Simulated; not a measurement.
CH$_{7}$AlClNO$_{2}$: molecular dynamics (part 1 of 3)

- system: CH$_{7}$AlClNO$_{2}$
- method: RKS PBE-D4/6-31G

It belongs to a series of runs on one base structure; here: dynamics from the highest image of the converged band. Figures and captions count atoms from 1; the log counts them from 0 in places.

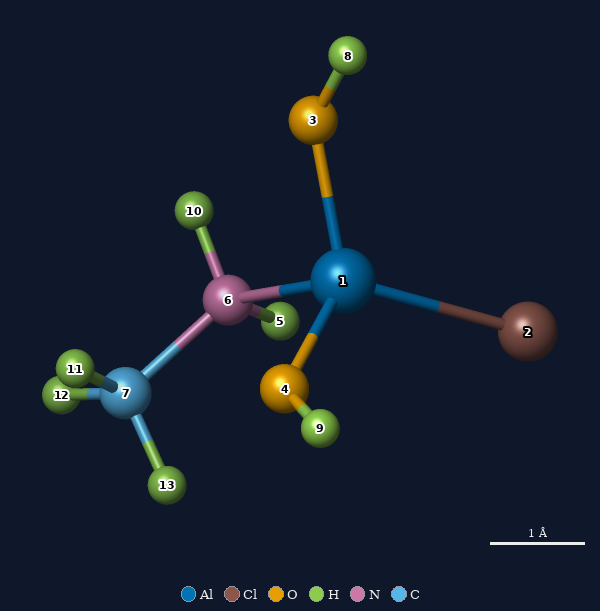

**Figure 1.** The starting structure (ball-and-stick view, seen at a tilt; atoms are numbered from 1 in the order of the input). Sticks mark near contacts.

**Input file**
```yaml
crystal:
  periodic: [false, false, false]
  atoms:
    - { symbol: Al, position_ang: [-0.244921, -1.145468, 0.2961] }
    - { symbol: Cl, position_ang: [0.539797, -2.735394, -1.090362] }
    - { symbol: O, position_ang: [0.392238, -1.185262, 1.934131] }
    - { symbol: O, position_ang: [-1.86287, -0.583996, -0.062995] }
    - { symbol: H, position_ang: [1.574712, 0.121905, -0.902146] }
    - { symbol: "N", position_ang: [0.879551, 0.428989, -0.206698] }
    - { symbol: C, position_ang: [0.105033, 1.621297, -0.692437] }
    - { symbol: H, position_ang: [0.258222, -1.79588, 2.677851] }
    - { symbol: H, position_ang: [-2.702736, -1.049659, -0.207949] }
    - { symbol: H, position_ang: [1.367138, 0.622356, 0.683027] }
    - { symbol: H, position_ang: [-0.644919, 1.882743, 0.065176] }
    - { symbol: H, position_ang: [0.771457, 2.476809, -0.886202] }
    - { symbol: H, position_ang: [-0.432804, 1.341659, -1.607496] }
basis:
  gaussian: { orbitals: "6-31G" }
hamiltonian:
  xc: pbe
  dispersion: d4
md:
  timestep: 0.5
  n_steps: 200
  ensemble: nve
  temperature: 100.0
  initial_velocities: maxwell_boltzmann
  seed: 11210
```

Machine: 2 threads of Arm Neoverse V2, 24 GiB of memory available, shared host.

Run as:
```bash
dft run input.yaml --threads 2 --pin off --max-ram 3072MiB --backend cpu --events-out ev --progress --plain --runs-dir out
```

**What the program printed**
```
Engine: dft, aarch64-unknown-linux-gnu
Functional definition: PBE
  parameter kappa = 0.804
  parameter beta = 0.06672455060314922
  exchange = pbe_x(kappa = kappa, mu = beta*pi^2/3)
  correlation = pbe_c(beta = beta)
1006 factors; integrals over basis functions are off by at most 1.6e-4 eV
mean field evaluation 1: about -25822.9913 eV, gradient 9.5e1 eV
mean field evaluation 2: about -25748.9362 eV, gradient 2.0e2 eV
mean field evaluation 4: about -25839.8223 eV, gradient 1.4e1 eV
mean field evaluation 8: about -25840.2843 eV, gradient 5.8e-1 eV
mean field evaluation 16: about -25840.2849 eV, gradient 1.2e-5 eV
mean field -25840.28493805 eV, -949.6129562990 hartree, gradient 1.4e-5 eV, S^2 0.000000; 0 other end points of the search recorded, 0 dependent functions left out
the calculation of the forces begins
reference -25840.28498500 eV, -949.6129580244 hartree; 33, 33 occupied and 43, 43 virtual orbitals, 1006 factors
md step     0: t =     0.00 fs  T =   100.0 K  F+E_penalty+E_count = -25840.57323364 eV  E_kin = 0.142186 eV  conserved = -25840.43104764 eV  (26 SCF iters)
these checks for a lower state are left out or cut short: starts, cluster_reference, orbital_swaps, neighbouring_geometries, increment
1006 factors; integrals over basis functions are off by at most 1.6e-4 eV
mean field -25840.28063980 eV, -949.6127983414 hartree, gradient 2.3e-5 eV, S^2 0.000000; 0 other end points of the search recorded, 0 dependent functions left out
the calculation of the forces begins
reference -25840.28068676 eV, -949.6128000673 hartree; 33, 33 occupied and 43, 43 virtual orbitals, 1006 factors
md step     1: t =     0.50 fs  T =    97.0 K  F+E_penalty+E_count = -25840.56892444 eV  E_kin = 0.137977 eV  conserved = -25840.43094717 eV  (29 SCF iters)
[... from here on the SCF iterations and repeated set-up lines of each step are left out, up to the last step ...]
md step     2: t =     1.00 fs  T =    89.0 K  F+E_penalty+E_count = -25840.55726726 eV  E_kin = 0.126574 eV  conserved = -25840.43069356 eV  (29 SCF iters)
md step     3: t =     1.50 fs  T =    78.6 K  F+E_penalty+E_count = -25840.54219301 eV  E_kin = 0.111802 eV  conserved = -25840.43039097 eV  (22 SCF iters)
md step     4: t =     2.00 fs  T =    69.1 K  F+E_penalty+E_count = -25840.52840797 eV  E_kin = 0.098248 eV  conserved = -25840.43015991 eV  (22 SCF iters)
md step     5: t =     2.50 fs  T =    62.9 K  F+E_penalty+E_count = -25840.51952335 eV  E_kin = 0.089440 eV  conserved = -25840.43008380 eV  (22 SCF iters)
md step     6: t =     3.00 fs  T =    60.9 K  F+E_penalty+E_count = -25840.51675307 eV  E_kin = 0.086579 eV  conserved = -25840.43017438 eV  (22 SCF iters)
md step     7: t =     3.50 fs  T =    62.1 K  F+E_penalty+E_count = -25840.51871168 eV  E_kin = 0.088336 eV  conserved = -25840.43037587 eV  (22 SCF iters)
md step     8: t =     4.00 fs  T =    64.5 K  F+E_penalty+E_count = -25840.52226183 eV  E_kin = 0.091662 eV  conserved = -25840.43059965 eV  (23 SCF iters)
md step     9: t =     4.50 fs  T =    65.5 K  F+E_penalty+E_count = -25840.52389547 eV  E_kin = 0.093132 eV  conserved = -25840.43076310 eV  (23 SCF iters)
md step    10: t =     5.00 fs  T =    63.5 K  F+E_penalty+E_count = -25840.52104896 eV  E_kin = 0.090236 eV  conserved = -25840.43081260 eV  (29 SCF iters)
md step    11: t =     5.50 fs  T =    57.8 K  F+E_penalty+E_count = -25840.51296000 eV  E_kin = 0.082226 eV  conserved = -25840.43073406 eV  (29 SCF iters)
md step    12: t =     6.00 fs  T =    49.5 K  F+E_penalty+E_count = -25840.50089548 eV  E_kin = 0.070342 eV  conserved = -25840.43055320 eV  (23 SCF iters)
md step    13: t =     6.50 fs  T =    40.4 K  F+E_penalty+E_count = -25840.48772897 eV  E_kin = 0.057398 eV  conserved = -25840.43033136 eV  (23 SCF iters)
md step    14: t =     7.00 fs  T =    32.9 K  F+E_penalty+E_count = -25840.47695653 eV  E_kin = 0.046807 eV  conserved = -25840.43015001 eV  (23 SCF iters)
md step    15: t =     7.50 fs  T =    29.1 K  F+E_penalty+E_count = -25840.47141923 eV  E_kin = 0.041339 eV  conserved = -25840.43008070 eV  (23 SCF iters)
md step    16: t =     8.00 fs  T =    29.6 K  F+E_penalty+E_count = -25840.47220064 eV  E_kin = 0.042049 eV  conserved = -25840.43015192 eV  (22 SCF iters)
md step    17: t =     8.50 fs  T =    33.7 K  F+E_penalty+E_count = -25840.47820498 eV  E_kin = 0.047875 eV  conserved = -25840.43033010 eV  (22 SCF iters)
md step    18: t =     9.00 fs  T =    39.5 K  F+E_penalty+E_count = -25840.48667831 eV  E_kin = 0.056144 eV  conserved = -25840.43053463 eV  (22 SCF iters)
md step    19: t =     9.50 fs  T =    44.9 K  F+E_penalty+E_count = -25840.49445074 eV  E_kin = 0.063773 eV  conserved = -25840.43067787 eV  (22 SCF iters)
md step    20: t =    10.00 fs  T =    48.2 K  F+E_penalty+E_count = -25840.49927614 eV  E_kin = 0.068565 eV  conserved = -25840.43071125 eV  (23 SCF iters)
md step    21: t =    10.50 fs  T =    49.2 K  F+E_penalty+E_count = -25840.50058301 eV  E_kin = 0.069938 eV  conserved = -25840.43064524 eV  (27 SCF iters)
md step    22: t =    11.00 fs  T =    48.4 K  F+E_penalty+E_count = -25840.49933167 eV  E_kin = 0.068799 eV  conserved = -25840.43053291 eV  (22 SCF iters)
md step    23: t =    11.50 fs  T =    47.0 K  F+E_penalty+E_count = -25840.49722358 eV  E_kin = 0.066793 eV  conserved = -25840.43043070 eV  (23 SCF iters)
md step    24: t =    12.00 fs  T =    46.0 K  F+E_penalty+E_count = -25840.49583700 eV  E_kin = 0.065468 eV  conserved = -25840.43036935 eV  (23 SCF iters)
md step    25: t =    12.50 fs  T =    46.3 K  F+E_penalty+E_count = -25840.49613415 eV  E_kin = 0.065783 eV  conserved = -25840.43035124 eV  (22 SCF iters)
md step    26: t =    13.00 fs  T =    47.8 K  F+E_penalty+E_count = -25840.49839625 eV  E_kin = 0.068030 eV  conserved = -25840.43036599 eV  (22 SCF iters)
md step    27: t =    13.50 fs  T =    50.6 K  F+E_penalty+E_count = -25840.50237003 eV  E_kin = 0.071966 eV  conserved = -25840.43040410 eV  (22 SCF iters)
md step    28: t =    14.00 fs  T =    54.1 K  F+E_penalty+E_count = -25840.50742595 eV  E_kin = 0.076968 eV  conserved = -25840.43045805 eV  (22 SCF iters)
md step    29: t =    14.50 fs  T =    57.8 K  F+E_penalty+E_count = -25840.51269473 eV  E_kin = 0.082177 eV  conserved = -25840.43051821 eV  (23 SCF iters)
md step    30: t =    15.00 fs  T =    61.0 K  F+E_penalty+E_count = -25840.51723621 eV  E_kin = 0.086667 eV  conserved = -25840.43056910 eV  (23 SCF iters)
md step    31: t =    15.50 fs  T =    63.1 K  F+E_penalty+E_count = -25840.52026846 eV  E_kin = 0.089672 eV  conserved = -25840.43059660 eV  (23 SCF iters)
md step    32: t =    16.00 fs  T =    63.9 K  F+E_penalty+E_count = -25840.52138165 eV  E_kin = 0.090788 eV  conserved = -25840.43059393 eV  (23 SCF iters)
md step    33: t =    16.50 fs  T =    63.3 K  F+E_penalty+E_count = -25840.52063691 eV  E_kin = 0.090071 eV  conserved = -25840.43056582 eV  (23 SCF iters)
md step    34: t =    17.00 fs  T =    61.9 K  F+E_penalty+E_count = -25840.51849501 eV  E_kin = 0.087970 eV  conserved = -25840.43052457 eV  (23 SCF iters)
md step    35: t =    17.50 fs  T =    59.9 K  F+E_penalty+E_count = -25840.51563377 eV  E_kin = 0.085153 eV  conserved = -25840.43048105 eV  (23 SCF iters)
md step    36: t =    18.00 fs  T =    57.9 K  F+E_penalty+E_count = -25840.51278371 eV  E_kin = 0.082345 eV  conserved = -25840.43043877 eV  (23 SCF iters)
md step    37: t =    18.50 fs  T =    56.4 K  F+E_penalty+E_count = -25840.51065694 eV  E_kin = 0.080257 eV  conserved = -25840.43039985 eV  (23 SCF iters)
md step    38: t =    19.00 fs  T =    55.9 K  F+E_penalty+E_count = -25840.50988855 eV  E_kin = 0.079513 eV  conserved = -25840.43037581 eV  (22 SCF iters)
md step    39: t =    19.50 fs  T =    56.6 K  F+E_penalty+E_count = -25840.51084378 eV  E_kin = 0.080456 eV  conserved = -25840.43038827 eV  (22 SCF iters)
md step    40: t =    20.00 fs  T =    58.3 K  F+E_penalty+E_count = -25840.51329583 eV  E_kin = 0.082844 eV  conserved = -25840.43045173 eV  (22 SCF iters)
md step    41: t =    20.50 fs  T =    60.3 K  F+E_penalty+E_count = -25840.51623111 eV  E_kin = 0.085679 eV  conserved = -25840.43055163 eV  (22 SCF iters)
md step    42: t =    21.00 fs  T =    61.5 K  F+E_penalty+E_count = -25840.51808917 eV  E_kin = 0.087446 eV  conserved = -25840.43064273 eV  (22 SCF iters)
md step    43: t =    21.50 fs  T =    61.0 K  F+E_penalty+E_count = -25840.51745254 eV  E_kin = 0.086778 eV  conserved = -25840.43067481 eV  (22 SCF iters)
md step    44: t =    22.00 fs  T =    58.5 K  F+E_penalty+E_count = -25840.51381240 eV  E_kin = 0.083189 eV  conserved = -25840.43062379 eV  (22 SCF iters)
md step    45: t =    22.50 fs  T =    54.5 K  F+E_penalty+E_count = -25840.50793032 eV  E_kin = 0.077421 eV  conserved = -25840.43050906 eV  (27 SCF iters)
md step    46: t =    23.00 fs  T =    50.1 K  F+E_penalty+E_count = -25840.50155403 eV  E_kin = 0.071173 eV  conserved = -25840.43038121 eV  (22 SCF iters)
md step    47: t =    23.50 fs  T =    46.7 K  F+E_penalty+E_count = -25840.49664624 eV  E_kin = 0.066350 eV  conserved = -25840.43029606 eV  (22 SCF iters)
md step    48: t =    24.00 fs  T =    45.2 K  F+E_penalty+E_count = -25840.49452602 eV  E_kin = 0.064238 eV  conserved = -25840.43028801 eV  (23 SCF iters)
md step    49: t =    24.50 fs  T =    45.7 K  F+E_penalty+E_count = -25840.49533132 eV  E_kin = 0.064975 eV  conserved = -25840.43035631 eV  (23 SCF iters)
md step    50: t =    25.00 fs  T =    47.5 K  F+E_penalty+E_count = -25840.49802228 eV  E_kin = 0.067555 eV  conserved = -25840.43046777 eV  (23 SCF iters)
md step    51: t =    25.50 fs  T =    49.5 K  F+E_penalty+E_count = -25840.50088537 eV  E_kin = 0.070311 eV  conserved = -25840.43057399 eV  (23 SCF iters)
md step    52: t =    26.00 fs  T =    50.4 K  F+E_penalty+E_count = -25840.50228041 eV  E_kin = 0.071647 eV  conserved = -25840.43063326 eV  (23 SCF iters)
md step    53: t =    26.50 fs  T =    49.7 K  F+E_penalty+E_count = -25840.50129459 eV  E_kin = 0.070668 eV  conserved = -25840.43062622 eV  (23 SCF iters)
md step    54: t =    27.00 fs  T =    47.5 K  F+E_penalty+E_count = -25840.49805528 eV  E_kin = 0.067496 eV  conserved = -25840.43055945 eV  (23 SCF iters)
md step    55: t =    27.50 fs  T =    44.4 K  F+E_penalty+E_count = -25840.49363360 eV  E_kin = 0.063174 eV  conserved = -25840.43045962 eV  (23 SCF iters)
md step    56: t =    28.00 fs  T =    41.7 K  F+E_penalty+E_count = -25840.48962317 eV  E_kin = 0.059259 eV  conserved = -25840.43036387 eV  (24 SCF iters)
md step    57: t =    28.50 fs  T =    40.3 K  F+E_penalty+E_count = -25840.48754270 eV  E_kin = 0.057233 eV  conserved = -25840.43030954 eV  (23 SCF iters)
md step    58: t =    29.00 fs  T =    40.7 K  F+E_penalty+E_count = -25840.48824153 eV  E_kin = 0.057921 eV  conserved = -25840.43032052 eV  (23 SCF iters)
md step    59: t =    29.50 fs  T =    43.0 K  F+E_penalty+E_count = -25840.49153285 eV  E_kin = 0.061140 eV  conserved = -25840.43039335 eV  (22 SCF iters)
md step    60: t =    30.00 fs  T =    46.3 K  F+E_penalty+E_count = -25840.49625761 eV  E_kin = 0.065762 eV  conserved = -25840.43049528 eV  (22 SCF iters)
md step    61: t =    30.50 fs  T =    49.4 K  F+E_penalty+E_count = -25840.50079634 eV  E_kin = 0.070215 eV  conserved = -25840.43058086 eV  (22 SCF iters)
md step    62: t =    31.00 fs  T =    51.5 K  F+E_penalty+E_count = -25840.50378806 eV  E_kin = 0.073175 eV  conserved = -25840.43061262 eV  (22 SCF iters)
md step    63: t =    31.50 fs  T =    52.1 K  F+E_penalty+E_count = -25840.50471422 eV  E_kin = 0.074136 eV  conserved = -25840.43057838 eV  (22 SCF iters)
md step    64: t =    32.00 fs  T =    51.8 K  F+E_penalty+E_count = -25840.50408683 eV  E_kin = 0.073591 eV  conserved = -25840.43049574 eV  (22 SCF iters)
md step    65: t =    32.50 fs  T =    51.2 K  F+E_penalty+E_count = -25840.50317477 eV  E_kin = 0.072771 eV  conserved = -25840.43040341 eV  (22 SCF iters)
md step    66: t =    33.00 fs  T =    51.4 K  F+E_penalty+E_count = -25840.50339000 eV  E_kin = 0.073043 eV  conserved = -25840.43034695 eV  (22 SCF iters)
md step    67: t =    33.50 fs  T =    52.9 K  F+E_penalty+E_count = -25840.50557950 eV  E_kin = 0.075220 eV  conserved = -25840.43035905 eV  (22 SCF iters)
md step    68: t =    34.00 fs  T =    55.6 K  F+E_penalty+E_count = -25840.50953337 eV  E_kin = 0.079092 eV  conserved = -25840.43044113 eV  (23 SCF iters)
md step    69: t =    34.50 fs  T =    58.7 K  F+E_penalty+E_count = -25840.51397626 eV  E_kin = 0.083418 eV  conserved = -25840.43055831 eV  (27 SCF iters)
md step    70: t =    35.00 fs  T =    60.8 K  F+E_penalty+E_count = -25840.51711874 eV  E_kin = 0.086468 eV  conserved = -25840.43065122 eV  (23 SCF iters)
md step    71: t =    35.50 fs  T =    61.1 K  F+E_penalty+E_count = -25840.51757020 eV  E_kin = 0.086905 eV  conserved = -25840.43066539 eV  (29 SCF iters)
md step    72: t =    36.00 fs  T =    59.5 K  F+E_penalty+E_count = -25840.51515990 eV  E_kin = 0.084575 eV  conserved = -25840.43058474 eV  (23 SCF iters)
md step    73: t =    36.50 fs  T =    56.8 K  F+E_penalty+E_count = -25840.51116041 eV  E_kin = 0.080711 eV  conserved = -25840.43044910 eV  (23 SCF iters)
md step    74: t =    37.00 fs  T =    54.4 K  F+E_penalty+E_count = -25840.50766407 eV  E_kin = 0.077326 eV  conserved = -25840.43033777 eV  (22 SCF iters)
md step    75: t =    37.50 fs  T =    53.5 K  F+E_penalty+E_count = -25840.50637177 eV  E_kin = 0.076049 eV  conserved = -25840.43032307 eV  (22 SCF iters)
md step    76: t =    38.00 fs  T =    54.2 K  F+E_penalty+E_count = -25840.50750604 eV  E_kin = 0.077086 eV  conserved = -25840.43042034 eV  (22 SCF iters)
md step    77: t =    38.50 fs  T =    55.6 K  F+E_penalty+E_count = -25840.50958523 eV  E_kin = 0.079011 eV  conserved = -25840.43057395 eV  (22 SCF iters)
md step    78: t =    39.00 fs  T =    56.0 K  F+E_penalty+E_count = -25840.51025929 eV  E_kin = 0.079566 eV  conserved = -25840.43069323 eV  (22 SCF iters)
md step    79: t =    39.50 fs  T =    54.1 K  F+E_penalty+E_count = -25840.50768468 eV  E_kin = 0.076975 eV  conserved = -25840.43070940 eV  (22 SCF iters)
md step    80: t =    40.00 fs  T =    49.9 K  F+E_penalty+E_count = -25840.50158575 eV  E_kin = 0.070974 eV  conserved = -25840.43061220 eV  (22 SCF iters)
md step    81: t =    40.50 fs  T =    44.3 K  F+E_penalty+E_count = -25840.49342914 eV  E_kin = 0.062980 eV  conserved = -25840.43044941 eV  (22 SCF iters)
md step    82: t =    41.00 fs  T =    39.0 K  F+E_penalty+E_count = -25840.48571471 eV  E_kin = 0.055420 eV  conserved = -25840.43029480 eV  (22 SCF iters)
md step    83: t =    41.50 fs  T =    35.6 K  F+E_penalty+E_count = -25840.48084437 eV  E_kin = 0.050633 eV  conserved = -25840.43021146 eV  (21 SCF iters)
md step    84: t =    42.00 fs  T =    35.1 K  F+E_penalty+E_count = -25840.48012968 eV  E_kin = 0.049901 eV  conserved = -25840.43022906 eV  (21 SCF iters)
md step    85: t =    42.50 fs  T =    37.3 K  F+E_penalty+E_count = -25840.48331599 eV  E_kin = 0.052980 eV  conserved = -25840.43033632 eV  (22 SCF iters)
md step    86: t =    43.00 fs  T =    41.0 K  F+E_penalty+E_count = -25840.48873701 eV  E_kin = 0.058246 eV  conserved = -25840.43049123 eV  (22 SCF iters)
md step    87: t =    43.50 fs  T =    44.5 K  F+E_penalty+E_count = -25840.49397511 eV  E_kin = 0.063340 eV  conserved = -25840.43063511 eV  (23 SCF iters)
md step    88: t =    44.00 fs  T =    46.5 K  F+E_penalty+E_count = -25840.49679212 eV  E_kin = 0.066082 eV  conserved = -25840.43071049 eV  (23 SCF iters)
md step    89: t =    44.50 fs  T =    46.0 K  F+E_penalty+E_count = -25840.49603814 eV  E_kin = 0.065358 eV  conserved = -25840.43068055 eV  (23 SCF iters)
md step    90: t =    45.00 fs  T =    43.4 K  F+E_penalty+E_count = -25840.49222093 eV  E_kin = 0.061673 eV  conserved = -25840.43054744 eV  (23 SCF iters)
md step    91: t =    45.50 fs  T =    40.1 K  F+E_penalty+E_count = -25840.48744077 eV  E_kin = 0.057077 eV  conserved = -25840.43036368 eV  (23 SCF iters)
md step    92: t =    46.00 fs  T =    38.2 K  F+E_penalty+E_count = -25840.48455831 eV  E_kin = 0.054343 eV  conserved = -25840.43021513 eV  (22 SCF iters)
md step    93: t =    46.50 fs  T =    39.2 K  F+E_penalty+E_count = -25840.48585783 eV  E_kin = 0.055678 eV  conserved = -25840.43018032 eV  (27 SCF iters)
md step    94: t =    47.00 fs  T =    43.3 K  F+E_penalty+E_count = -25840.49185288 eV  E_kin = 0.061570 eV  conserved = -25840.43028274 eV  (22 SCF iters)
md step    95: t =    47.50 fs  T =    49.6 K  F+E_penalty+E_count = -25840.50093275 eV  E_kin = 0.070457 eV  conserved = -25840.43047617 eV  (22 SCF iters)
md step    96: t =    48.00 fs  T =    55.8 K  F+E_penalty+E_count = -25840.51007321 eV  E_kin = 0.079401 eV  conserved = -25840.43067194 eV  (22 SCF iters)
md step    97: t =    48.50 fs  T =    60.1 K  F+E_penalty+E_count = -25840.51620226 eV  E_kin = 0.085415 eV  conserved = -25840.43078701 eV  (23 SCF iters)
md step    98: t =    49.00 fs  T =    61.0 K  F+E_penalty+E_count = -25840.51749659 eV  E_kin = 0.086717 eV  conserved = -25840.43077997 eV  (28 SCF iters)
md step    99: t =    49.50 fs  T =    58.6 K  F+E_penalty+E_count = -25840.51404124 eV  E_kin = 0.083380 eV  conserved = -25840.43066159 eV  (23 SCF iters)
md step   100: t =    50.00 fs  T =    54.3 K  F+E_penalty+E_count = -25840.50767092 eV  E_kin = 0.077187 eV  conserved = -25840.43048414 eV  (22 SCF iters)
md step   101: t =    50.50 fs  T =    49.8 K  F+E_penalty+E_count = -25840.50115342 eV  E_kin = 0.070834 eV  conserved = -25840.43031919 eV  (22 SCF iters)
md step   102: t =    51.00 fs  T =    47.0 K  F+E_penalty+E_count = -25840.49706838 eV  E_kin = 0.066837 eV  conserved = -25840.43023093 eV  (22 SCF iters)
md step   103: t =    51.50 fs  T =    46.8 K  F+E_penalty+E_count = -25840.49680025 eV  E_kin = 0.066548 eV  conserved = -25840.43025271 eV  (22 SCF iters)
```

Cost: the PBE-D4/6-31G dynamics run behind this (13 atoms in its input) needed 7.7 min of wall time on 2 threads of Arm Neoverse V2. The machine was shared, so the time is rough. The program was a development build.
